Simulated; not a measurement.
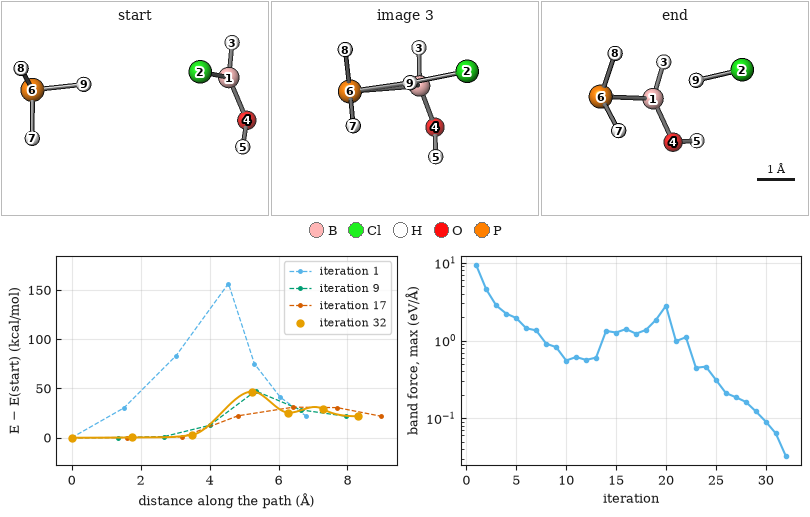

A nudged-elastic-band calculation for BPH$_{5}$OCl, made up at the start of BH2OCl and PH₃. Images are numbered from 0 (start) to 6 (end). The plot follows the band through its iterations. The picture is a ball-and-stick view, seen at a tilt.

The calculation used RKS B3LYP/def2-SVP. Settings: 5 movable images; climbing image; force threshold 0.05 eV/Å; iteration limit 60; starting path through a guess of the saddle point.

**How did the profile develop, and is the result final?**

The run is converged, with reservations. The band converged in 32 iterations. The largest component of the band force went from 9.3 to 0.033 eV/Å. The climbing image converged on the top of the path. Its vibrational analysis gives one imaginary mode (817i cm⁻¹), as a transition state must have. The first iteration put the highest image at 156.7 kcal/mol. The highest point, image 3, lies 46.9 kcal/mol above the start and 25.1 kcal/mol above the end; the end is at +21.8 kcal/mol relative to the start. The profile has 2 maxima (images 3, 5) with a dip at image 4 (+25.6 kcal/mol), so the process runs in steps.

Limits of the set-up: the start holds two separate molecules, 3.3 Å apart at their closest, whose relative position is a soft coordinate and is computed without a dispersion correction.

The run took 3.8 min on 2 threads of Intel(R) Xeon(R) Platinum 8488C (Sapphire Rapids) (shared host), peak memory 0.2 GiB.
